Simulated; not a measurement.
# Layer-resolved density of states of Ba/W(110)

The density of states of Ba/W(110), projected onto the atoms of each layer (PBE, 6 × 6 k-points in the plane). Symbols along the top name the layers, the dashed line is the Fermi level. The brightest or darkest 1 % of values share one colour.

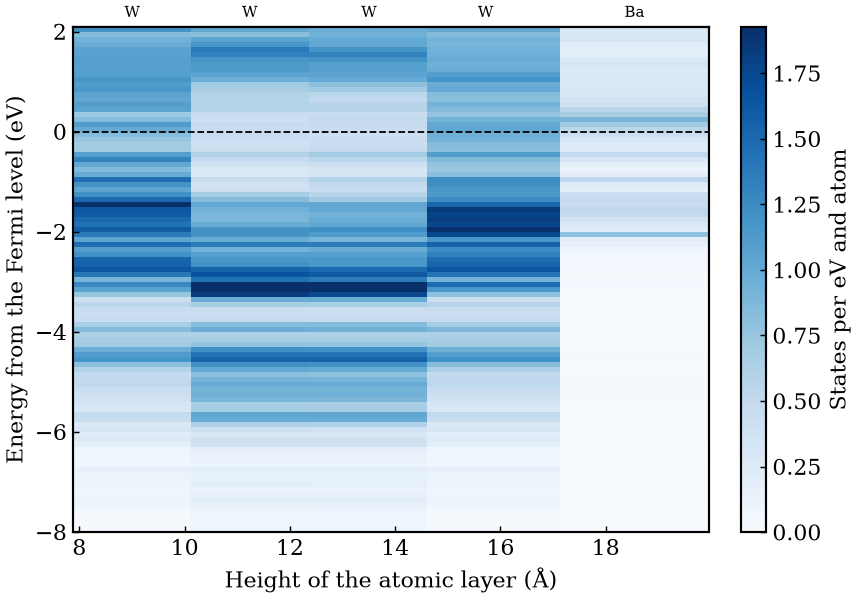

The filled Ba states in this window gather around −1.7 eV: 60 % of them lie within 0.75 eV of it. Within 1 eV of the Fermi level the W layer at 9.0 Å has the most states, 0.99 per eV and atom, and the Ba layer at 18.5 Å (one atom a cell, where full layers have four) the fewest, 0.40. There is one Ba atom to 28.2 Å² of surface. Ba sits on the upper face alone. The lower face is bare. Only some of the empty bands were computed, so the map stops below the last of them and may lack states near its top. Spin–orbit coupling is left out.

Run time: 8.1 min on 4 threads of Arm Neoverse V1, shared host (relaxation of atoms and DOS, PBE, BaW16, 17 atoms, k-mesh 6×6×1, cutoff 420 eV).
